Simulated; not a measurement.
**Geometry relaxation of C$_{4}$H$_{11}$Si**

System: C$_{4}$H$_{11}$Si, multiplicity 2.
Method: B3LYP/def2-SVP, UKS.

Figures and captions count atoms from 1; the log counts them from 0 in places.

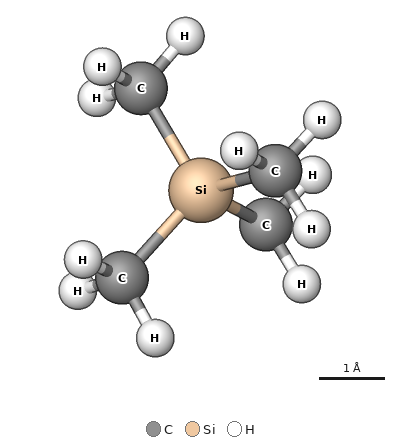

Figure 1. The structure as given in the input (ball-and-stick view, seen at a tilt).

**Input file**
```yaml
crystal:
  periodic: [false, false, false]
  atoms:
    - {symbol: C, position_ang: [-0.369270, 0.858680, -1.626320]}
    - {symbol: Si, position_ang: [-0.000040, 0.000030, 0.000050]}
    - {symbol: C, position_ang: [1.621840, 0.640630, 0.691330]}
    - {symbol: C, position_ang: [0.128820, -1.849550, -0.284830]}
    - {symbol: C, position_ang: [-1.381400, 0.350260, 1.219860]}
    - {symbol: H, position_ang: [-0.449460, 1.940930, -1.492250]}
    - {symbol: H, position_ang: [-1.311550, 0.505580, -2.054230]}
    - {symbol: H, position_ang: [0.420030, 0.671710, -2.359630]}
    - {symbol: H, position_ang: [1.865720, 0.155310, 1.640370]}
    - {symbol: H, position_ang: [1.576460, 1.718340, 0.870620]}
    - {symbol: H, position_ang: [2.447590, 0.452770, -0.000420]}
    - {symbol: H, position_ang: [0.343320, -2.378710, 0.647710]}
    - {symbol: H, position_ang: [0.928170, -2.085290, -0.992750]}
    - {symbol: H, position_ang: [-0.803640, -2.252680, -0.689400]}
    - {symbol: H, position_ang: [-1.193700, -0.138250, 2.179960]}
    - {symbol: H, position_ang: [-1.481050, 1.423130, 1.406160]}
basis:
  gaussian: {orbitals: def2-SVP}
magnetization: {spin_polarized: true, initial_magnetization: 1}
hamiltonian: {xc: {name: B3LYP}}
relax: {}
```

Hardware: 1 thread of Intel Xeon (Granite Rapids), 32 GiB of memory available, shared host.

Launch command:
```bash
dft run input.yaml --threads 1 --pin off --max-ram 3480MiB --events-out events.jsonl --progress --plain --runs-dir runs
```

**The program's output**
```
The last accepted step is kept in runs//last_step.txt (removed where the run ends without a failure and the disk answers)
Functional definition: B3LYP
  name "B3LYP"
  parameter a0 = 0.2
  parameter ax = 0.72
  parameter ac = 0.81
  exchange = (1 - a0 - ax)*slater_x + ax*b88_x + a0*exact_x
  correlation = (1 - ac)*vwn_rpa_c + ac*lyp_c
1433 factors; integrals over basis functions are off by at most 5.0e-4 eV
mean field evaluation 1: about -12184.9235 eV, gradient 5.4e1 eV
mean field evaluation 2: about -12180.7270 eV, gradient 5.8e1 eV
mean field evaluation 4: about -12199.3796 eV, gradient 2.0e0 eV
mean field evaluation 8: about -12199.4060 eV, gradient 9.7e-2 eV
mean field evaluation 16: about -12199.4061 eV, gradient 5.7e-5 eV
mean field -12199.40609365 eV, -448.3199048870 hartree, gradient 5.7e-5 eV, S^2 0.752917; 0 other end points of the search recorded, 0 dependent functions left out
the calculation of the forces begins
reference -12199.40635606 eV, -448.3199145306 hartree; 25, 24 occupied and 104, 105 virtual orbitals, 1433 factors
relax step   1: F+E_penalty+E_count = -12199.40609365 eV  Δ(F+E_penalty+E_count) = +0.000e0 eV  max|allowed force component| = 1.607e0 eV/Å  Δτ_max = 0.0000 Å  (28 SCF iters, accepted)
these checks for a lower state are left out or cut short: starts, cluster_reference, orbital_swaps, neighbouring_geometries, increment
1433 factors; integrals over basis functions are off by at most 6.0e-4 eV
mean field -12199.63040456 eV, -448.3281481612 hartree, gradient 1.4e-5 eV, S^2 0.753687; 0 other end points of the search recorded, 0 dependent functions left out
the calculation of the forces begins
reference -12199.63067226 eV, -448.3281579990 hartree; 25, 24 occupied and 104, 105 virtual orbitals, 1433 factors
relax step   2: F+E_penalty+E_count = -12199.63040456 eV  Δ(F+E_penalty+E_count) = -2.243e-1 eV  max|allowed force component| = 1.318e0 eV/Å  Δτ_max = 0.1935 Å  (30 SCF iters, accepted)
these checks for a lower state are left out or cut short: starts, cluster_reference, orbital_swaps, neighbouring_geometries, increment
1433 factors; integrals over basis functions are off by at most 5.6e-4 eV
mean field -12199.72156198 eV, -448.3314981346 hartree, gradient 1.3e-5 eV, S^2 0.753610; 0 other end points of the search recorded, 0 dependent functions left out
the calculation of the forces begins
reference -12199.72183055 eV, -448.3315080043 hartree; 25, 24 occupied and 104, 105 virtual orbitals, 1433 factors
relax step   3: F+E_penalty+E_count = -12199.72156198 eV  Δ(F+E_penalty+E_count) = -9.116e-2 eV  max|allowed force component| = 6.164e-1 eV/Å  Δτ_max = 0.1336 Å  (30 SCF iters, accepted)
these checks for a lower state are left out or cut short: starts, cluster_reference, orbital_swaps, neighbouring_geometries, increment
1433 factors; integrals over basis functions are off by at most 5.1e-4 eV
mean field evaluation 32: about -12199.7002 eV, gradient 2.2e0 eV
mean field -12199.74805777 eV, -448.3324718369 hartree, gradient 1.6e-5 eV, S^2 0.753440; 0 other end points of the search recorded, 0 dependent functions left out
the calculation of the forces begins
reference -12199.74832674 eV, -448.3324817212 hartree; 25, 24 occupied and 104, 105 virtual orbitals, 1433 factors
relax step   4: F+E_penalty+E_count = -12199.74805777 eV  Δ(F+E_penalty+E_count) = -2.650e-2 eV  max|allowed force component| = 8.524e-2 eV/Å  Δτ_max = 0.0975 Å  (30 SCF iters, accepted)
these checks for a lower state are left out or cut short: starts, cluster_reference, orbital_swaps, neighbouring_geometries, increment
1433 factors; integrals over basis functions are off by at most 5.1e-4 eV
mean field -12199.74896733 eV, -448.3325052627 hartree, gradient 1.1e-5 eV, S^2 0.753437; 0 other end points of the search recorded, 0 dependent functions left out
the calculation of the forces begins
reference -12199.74923627 eV, -448.3325151460 hartree; 25, 24 occupied and 104, 105 virtual orbitals, 1433 factors
relax step   5: F+E_penalty+E_count = -12199.74896733 eV  Δ(F+E_penalty+E_count) = -9.096e-4 eV  max|allowed force component| = 4.423e-2 eV/Å  Δτ_max = 0.0116 Å  (26 SCF iters, accepted)
these checks for a lower state are left out or cut short: starts, cluster_reference, orbital_swaps, neighbouring_geometries, increment
1433 factors; integrals over basis functions are off by at most 5.1e-4 eV
mean field -12199.74916790 eV, -448.3325126335 hartree, gradient 1.5e-5 eV, S^2 0.753433; 0 other end points of the search recorded, 0 dependent functions left out
the calculation of the forces begins
reference -12199.74943682 eV, -448.3325225158 hartree; 25, 24 occupied and 104, 105 virtual orbitals, 1433 factors
relax step   6: F+E_penalty+E_count = -12199.74916790 eV  Δ(F+E_penalty+E_count) = -2.006e-4 eV  max|allowed force component| = 6.099e-3 eV/Å  Δτ_max = 0.0080 Å  (25 SCF iters, accepted)
1433 factors; integrals over basis functions are off by at most 5.1e-4 eV
mean field evaluation 64: about -12199.7492 eV, gradient 2.6e-3 eV
```

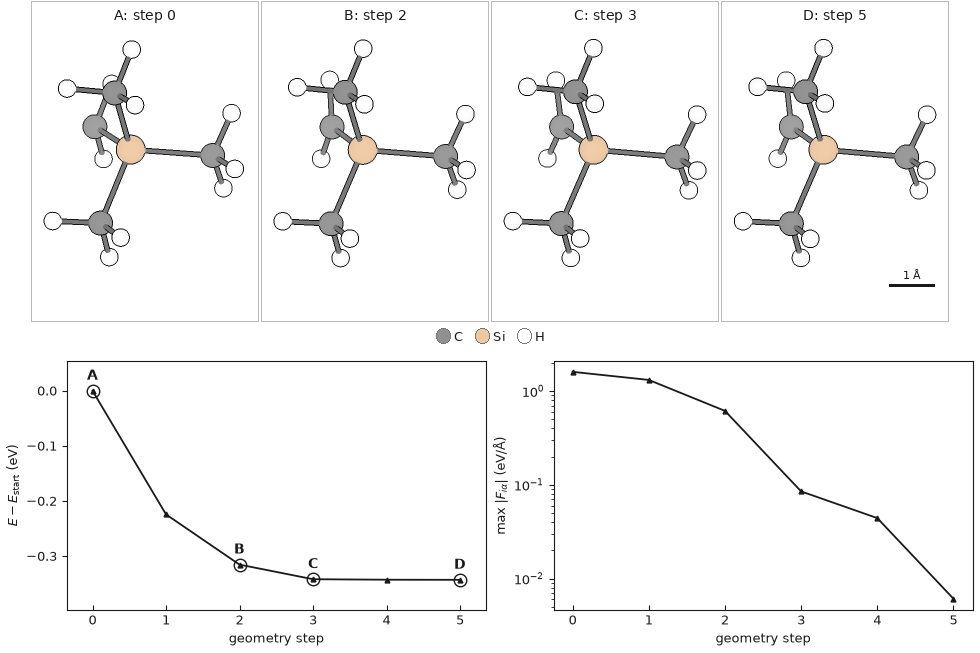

Figure 2. Frames of the relaxation (ball-and-stick view, seen at a tilt) above the curves, on which the letters mark them (the first geometry is step 0 here and step 1 in the log).

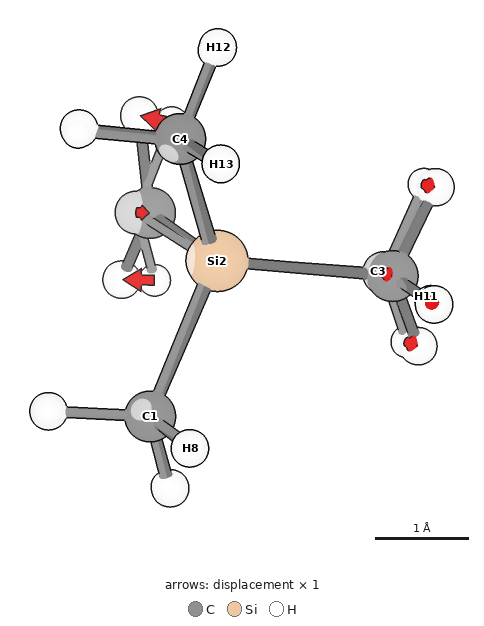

Figure 3. Start (faint) and end (solid) with the displacements as red arrows, at true length (ball-and-stick view, seen at a tilt). The two geometries are laid on each other by the best rigid fit. After 5 geometry steps the energy has fallen by 0.343 eV. The largest force component goes from 1.6 to 0.0061 eV/Å. The largest moves after the best rigid fit, 0.36 Å, are those of H15 and H16. Largest moves by element: H 0.36 Å, C 0.15 Å, Si 0.06 Å. Among the contacts that change: Si2–C3 1.876 → 1.898 Å, C1–Si2 1.876 → 1.893 Å, Si2–C5 1.876 → 1.866 Å, C1–H6 1.093 → 1.103 Å. Among the angles that change: Si2–C5–H15 111.2° → 123.1°, H15–C5–H16 107.7° → 113.8°. (Atoms are counted from 1 in the order of the input.)

```
mean field -12199.74916790 eV, -448.3325126335 hartree, gradient 1.5e-5 eV, S^2 0.753433; 1 other end points of the search recorded, 0 dependent functions left out
the calculation of the forces begins
reference -12199.74943682 eV, -448.3325225158 hartree; 25, 24 occupied and 104, 105 virtual orbitals, 1433 factors
Total energy: -12199.74943682 eV, -448.3325225158 hartree
Atom 0 at    -0.369325     0.897851    -1.598458 Å, force     0.002251    -0.002031    -0.000284 eV/Å
Atom 1 at     0.051137     0.022686     0.026798 Å, force    -0.001047    -0.002070    -0.003791 eV/Å
Atom 2 at     1.739775     0.636652     0.639546 Å, force    -0.000894     0.002850     0.006099 eV/Å
Atom 3 at     0.136003    -1.850022    -0.237645 Å, force     0.001560     0.001590    -0.002099 eV/Å
Atom 4 at    -1.261853     0.409093     1.294623 Å, force    -0.000003     0.000429     0.000765 eV/Å
Atom 5 at    -0.434576     1.989646    -1.457283 Å, force    -0.000578     0.002056     0.001135 eV/Å
Atom 6 at    -1.335893     0.553412    -2.001316 Å, force    -0.001334     0.000390    -0.000536 eV/Å
Atom 7 at     0.402094     0.706000    -2.363091 Å, force    -0.000387     0.000410     0.000879 eV/Å
Atom 8 at     2.020488     0.151528     1.588844 Å, force     0.001102    -0.000019    -0.001513 eV/Å
Atom 9 at     1.730796     1.725795     0.809830 Å, force     0.001258    -0.000848    -0.001175 eV/Å
Atom 10 at     2.528851     0.416156    -0.099472 Å, force     0.002001    -0.001070    -0.002828 eV/Å
Atom 11 at     0.367631    -2.374866     0.704210 Å, force    -0.000080    -0.000462     0.002386 eV/Å
Atom 12 at     0.920632    -2.112195    -0.967149 Å, force    -0.000376     0.000336     0.000876 eV/Å
Atom 13 at    -0.820995    -2.245722    -0.615485 Å, force    -0.001091    -0.001013     0.000193 eV/Å
Atom 14 at    -1.516955    -0.268989     2.118587 Å, force    -0.000135    -0.006068     0.002827 eV/Å
Atom 15 at    -1.815972     1.355866     1.313691 Å, force    -0.002248     0.005519    -0.002932 eV/Å
Dipole moment:     0.013445    -0.000728    -0.006467 e Å
```

**Trajectory as extended XYZ (Å, eV, eV/Å), 6 frames, from step=1 to step=6**
```
16
Properties=species:S:1:pos:R:3:forces:R:3 step=1 energy=-12199.40609
C    -0.3693    0.8587   -1.6263    0.0634  -0.0009   0.0268
Si    0.0000    0.0000    0.0001   -0.6743  -0.3573  -0.4703
C     1.6218    0.6406    0.6913   -0.0515   0.1000   0.2222
C     0.1288   -1.8496   -0.2848    0.0557   0.0399   0.0065
C    -1.3814    0.3503    1.2199    1.6071   0.4242   0.2590
H    -0.4495    1.9409   -1.4923   -0.0302   0.3247   0.0162
H    -1.3115    0.5056   -2.0542   -0.2628  -0.0990  -0.1057
H     0.4200    0.6717   -2.3596    0.2299  -0.0334  -0.2312
H     1.8657    0.1553    1.6404    0.0965  -0.1239   0.2717
H     1.5765    1.7183    0.8706    0.0172   0.3083   0.0588
H     2.4476    0.4528   -0.0004    0.2003  -0.0867  -0.2510
H     0.3433   -2.3787    0.6477    0.0621  -0.1792   0.2660
H     0.9282   -2.0853   -0.9928    0.2414  -0.0942  -0.2010
H    -0.8036   -2.2527   -0.6894   -0.2623  -0.1017  -0.1048
H    -1.1937   -0.1383    2.1800   -0.5794  -0.4233   0.2984
H    -1.4810    1.4231    1.4062   -0.7130   0.3025  -0.0615
16
Properties=species:S:1:pos:R:3:forces:R:3 step=2 energy=-12199.63040
C    -0.3579    0.8702   -1.6465   -0.0879   0.0068   0.0075
Si    0.0242   -0.0061   -0.0213   -0.2745   0.1426   0.3896
C     1.6531    0.6407    0.6798    0.2084  -0.0097  -0.0975
C     0.1458   -1.8684   -0.2901   -0.0824  -0.0233   0.0221
C    -1.2689    0.4029    1.2846   -0.2990   0.5987   1.3182
H    -0.4282    1.9598   -1.5085   -0.0007   0.0673   0.0214
H    -1.3176    0.5250   -2.0592   -0.0643  -0.0152  -0.0527
H     0.4201    0.6787   -2.4011    0.0632  -0.0294  -0.0298
H     1.9100    0.1529    1.6319   -0.0083  -0.0407   0.0528
H     1.6193    1.7261    0.8562   -0.0274   0.0611   0.0020
H     2.4697    0.4412   -0.0308    0.1438   0.0081  -0.0368
H     0.3714   -2.3959    0.6491    0.0156  -0.0217   0.0653
H     0.9360   -2.1213   -1.0133    0.0556   0.0117  -0.0500
H    -0.8033   -2.2693   -0.6764   -0.0576  -0.0506  -0.0350
H    -1.3646   -0.1839    2.2583    0.0620   0.4385  -1.1806
H    -1.6673    1.4602    1.4435    0.3534  -1.1441  -0.3965
16
Properties=species:S:1:pos:R:3:forces:R:3 step=3 energy=-12199.72156
C    -0.3641    0.8808   -1.6213   -0.0581   0.0237  -0.0199
Si    0.0441    0.0100    0.0038   -0.1164   0.1094   0.2639
C     1.7068    0.6401    0.6587    0.1195  -0.0247  -0.0946
C     0.1393   -1.8566   -0.2655   -0.0454  -0.0455   0.0142
C    -1.2479    0.4148    1.3008   -0.4465   0.2077   0.5855
H    -0.4275    1.9726   -1.4858    0.0042   0.0221   0.0030
H    -1.3309    0.5378   -2.0242   -0.0110  -0.0029  -0.0110
H     0.4068    0.6817   -2.3835    0.0220  -0.0044  -0.0064
H     1.9724    0.1528    1.6103   -0.0062  -0.0100   0.0215
H     1.6819    1.7275    0.8330   -0.0119   0.0203   0.0061
H     2.5159    0.4334   -0.0625    0.0286   0.0052   0.0003
H     0.3728   -2.3853    0.6729    0.0099  -0.0090   0.0183
H     0.9216   -2.1131   -0.9984    0.0204   0.0039  -0.0104
H    -0.8172   -2.2532   -0.6429   -0.0096  -0.0100  -0.0073
H    -1.4651   -0.2354    2.1869    0.1631   0.3305  -0.6163
H    -1.7670    1.4049    1.3741    0.3373  -0.6164  -0.1469
16
Properties=species:S:1:pos:R:3:forces:R:3 step=4 energy=-12199.74806
C    -0.3713    0.8953   -1.5972   -0.0019   0.0042  -0.0282
Si    0.0531    0.0237    0.0281    0.0538   0.0094  -0.0011
C     1.7471    0.6371    0.6377   -0.0260  -0.0055  -0.0016
C     0.1332   -1.8482   -0.2385    0.0034  -0.0247  -0.0139
C    -1.2563    0.4119    1.2982   -0.0852   0.0122   0.0585
H    -0.4349    1.9882   -1.4614    0.0025  -0.0098   0.0003
H    -1.3386    0.5501   -1.9997    0.0163   0.0057   0.0136
H     0.4003    0.6975   -2.3607   -0.0103   0.0110   0.0034
H     2.0211    0.1515    1.5891    0.0079   0.0096  -0.0055
H     1.7311    1.7261    0.8106    0.0110  -0.0076   0.0027
H     2.5463    0.4224   -0.0941   -0.0616  -0.0055   0.0121
H     0.3672   -2.3772    0.7007   -0.0005   0.0065  -0.0078
H     0.9164   -2.1061   -0.9716   -0.0071  -0.0065   0.0121
H    -0.8246   -2.2433   -0.6169    0.0151   0.0121   0.0105
H    -1.5250   -0.2686    2.1175    0.0409  -0.0020  -0.0295
H    -1.8233    1.3525    1.3144    0.0417  -0.0089  -0.0255
16
Properties=species:S:1:pos:R:3:forces:R:3 step=5 energy=-12199.74897
C    -0.3702    0.8966   -1.5986    0.0027  -0.0030  -0.0121
Si    0.0522    0.0228    0.0266    0.0146   0.0052   0.0050
C     1.7417    0.6371    0.6397   -0.0064  -0.0004   0.0015
C     0.1348   -1.8497   -0.2385    0.0034  -0.0069  -0.0102
C    -1.2581    0.4106    1.2963   -0.0442   0.0056   0.0286
H    -0.4345    1.9889   -1.4603    0.0010  -0.0016   0.0030
H    -1.3371    0.5519   -2.0010    0.0045   0.0018   0.0046
H     0.4011    0.7017   -2.3628   -0.0038   0.0049   0.0002
H     2.0191    0.1517    1.5900    0.0036   0.0032  -0.0040
H     1.7293    1.7261    0.8113    0.0049  -0.0039  -0.0006
H     2.5353    0.4193   -0.0960   -0.0181  -0.0023   0.0023
H     0.3678   -2.3767    0.7018    0.0001   0.0035   0.0005
H     0.9185   -2.1099   -0.9699   -0.0023  -0.0037   0.0044
H    -0.8226   -2.2449   -0.6164    0.0041   0.0039   0.0037
H    -1.5184   -0.2678    2.1191    0.0184  -0.0047  -0.0129
H    -1.8171    1.3552    1.3150    0.0177  -0.0017  -0.0142
16
Properties=species:S:1:pos:R:3:forces:R:3 step=6 energy=-12199.74917
C    -0.3693    0.8979   -1.5985    0.0023  -0.0020  -0.0003
Si    0.0511    0.0227    0.0268   -0.0010  -0.0021  -0.0038
C     1.7398    0.6367    0.6395   -0.0009   0.0029   0.0061
C     0.1360   -1.8500   -0.2376    0.0016   0.0016  -0.0021
C    -1.2619    0.4091    1.2946    0.0000   0.0004   0.0008
H    -0.4346    1.9896   -1.4573   -0.0006   0.0021   0.0011
H    -1.3359    0.5534   -2.0013   -0.0013   0.0004  -0.0005
H     0.4021    0.7060   -2.3631   -0.0004   0.0004   0.0009
H     2.0205    0.1515    1.5888    0.0011   0.0000  -0.0015
H     1.7308    1.7258    0.8098    0.0013  -0.0008  -0.0012
H     2.5289    0.4162   -0.0995    0.0020  -0.0011  -0.0028
H     0.3676   -2.3749    0.7042   -0.0001  -0.0005   0.0024
H     0.9206   -2.1122   -0.9671   -0.0004   0.0003   0.0009
H    -0.8210   -2.2457   -0.6155   -0.0011  -0.0010   0.0002
H    -1.5170   -0.2690    2.1186   -0.0001  -0.0061   0.0028
H    -1.8160    1.3559    1.3137   -0.0022   0.0055  -0.0029
```

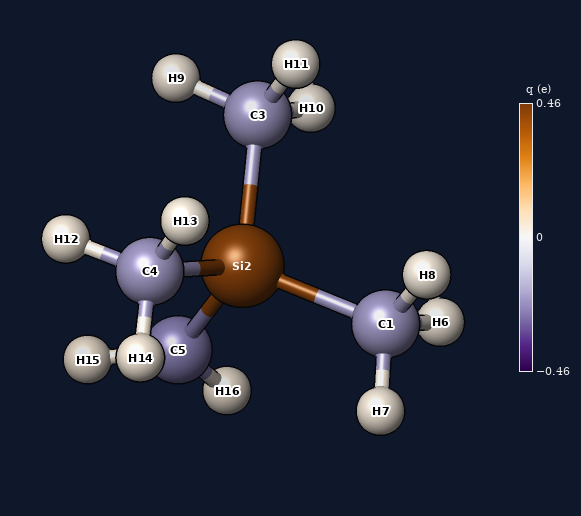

Figure 4. Mulliken charges, as the colour of each atom (ball-and-stick view, seen at a tilt; atoms are numbered from 1 in the order of the input). By element: C −0.24 to −0.20, Si +0.44 and H +0.03 to +0.05 e.

**Results in brief**

| quantity | value |
| --- | --- |
| outcome | converged |
| total energy | −448.332523 hartree |
| basis functions | 129 |
| largest force | 0.007 eV/Å |
| ⟨S²⟩ | 0.753 |
| SCF solution under orbital rotations | stable |
| dipole moment | 0.07 D |
| wall time | 45 s |
| peak memory | 0.43 GiB |
